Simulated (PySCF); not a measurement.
# Run report: Ge2BNH8, core-level calculation

Ge2BNH8, SMILES B[N]([GeH3])[GeH3], computed with delta-SCF UKS HF, pcX-2 on the ionised atom, pcseg-1 elsewhere, spin-free X2C (PySCF 2.14.0).

The run did not end well. Figures and captions count atoms from 1; the log counts them from 0 in places.

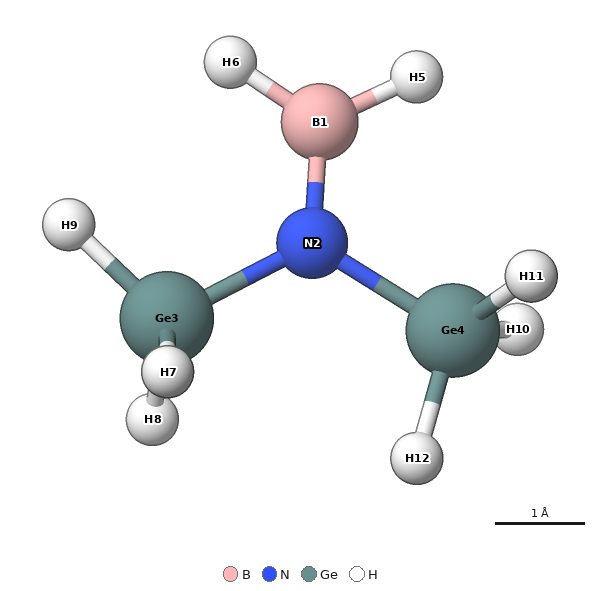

Fig. 1: The input geometry (ball-and-stick view, seen at a tilt; atoms are numbered from 1 in the order of the input). Sticks mark near contacts.

**What the run reported**

| quantity | value |
| --- | --- |
| outcome | not converged |
| hardware | 1 CPU thread, shared host |
| wall time | 2.2 min |
| peak memory | 0.54 GiB |

**What went wrong**

The run did not converge. At least one of its steps failed, so the values that rest on that step are not results. The core-hole state is spin-contaminated. Checks after the run noted: B1s on atom 0: valence filled by overlap, may be an excited ion; B1s on atom 0: not converged or hole moved.

**Input**
```
{"job": {"kind": "xps", "xc": "HF"}, "charge": 0, "multiplicity": 1}
B     -0.657308     1.715078    -0.688029
N     -0.385119     0.397511    -0.290592
Ge    -1.741671    -0.849146     0.000349
Ge     1.395897    -0.111959    -0.050274
H      0.261180     2.492328    -0.867770
H     -1.801155     2.084572    -0.853799
H     -1.633319    -1.367214     1.447253
H     -1.544985    -2.028611    -0.971067
H     -3.080854    -0.143093    -0.240398
H      2.152007     0.044008    -1.378333
H      2.030175     0.761234     1.042790
H      1.379297    -1.589674     0.385686
```

The first line tells a small driver script what to run in PySCF; the rest is the geometry in Å.

Command:
```bash
OMP_NUM_THREADS=1 python <driver script> task.json out
```

**The program's output**
```
ground state, core basis on atom 0 (B), 153 functions
  cycle   1  E = -4268.43191126  |g| = 3.37e-01
  cycle   2  E = -4268.47743745  |g| = 1.07e-01
  cycle   3  E = -4268.48106198  |g| = 6.15e-02
  cycle   4  E = -4268.48199670  |g| = 9.58e-03
  cycle   5  E = -4268.48202670  |g| = 1.78e-03
  cycle   6  E = -4268.48202840  |g| = 4.40e-04
  E(ground) = -4268.48202840 Eh
hole in B 1s of atom 0
  cycle   1  E = -4260.88543262  |g| = 1.15e+00
  cycle   2  E = -4261.17744205  |g| = 5.12e-01
  cycle   3  E = -4261.28363528  |g| = 1.52e-01
  cycle   4  E = -4261.29359388  |g| = 5.48e-02
[... 208 cycles left out ...]
  cycle   3  E = -4268.50525656  |g| = 6.04e-03
  cycle   4  E = -4268.50526399  |g| = 4.13e-04
  E(ground) = -4268.50526399 Eh
hole in N 1s of atom 1
  cycle   1  E = -4252.94979191  |g| = 1.86e+00
  cycle   2  E = -4253.30519337  |g| = 1.16e+00
  cycle   3  E = -4253.68046888  |g| = 1.21e-01
  cycle   4  E = -4253.68596182  |g| = 2.30e-02
  cycle   5  E = -4253.68659870  |g| = 1.21e-02
  cycle   6  E = -4253.68686720  |g| = 4.41e-03
  cycle   7  E = -4253.68690330  |g| = 1.15e-03
  cycle   8  E = -4253.68690551  |g| = 3.05e-04
  E(ion) = -4253.68690551 Eh   <S^2> = 0.7831   hole on atom = 1.000   binding energy = 403.228 eV
```

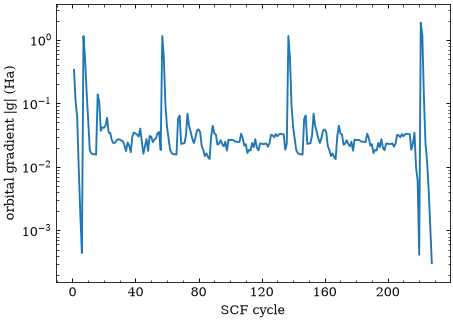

Fig. 2: Convergence of the self-consistent field: orbital gradient |g| against the SCF cycle. All cycles printed in the log are drawn one after another.

Hardware used: one thread of Arm Neoverse N1. The machine was shared with other jobs.
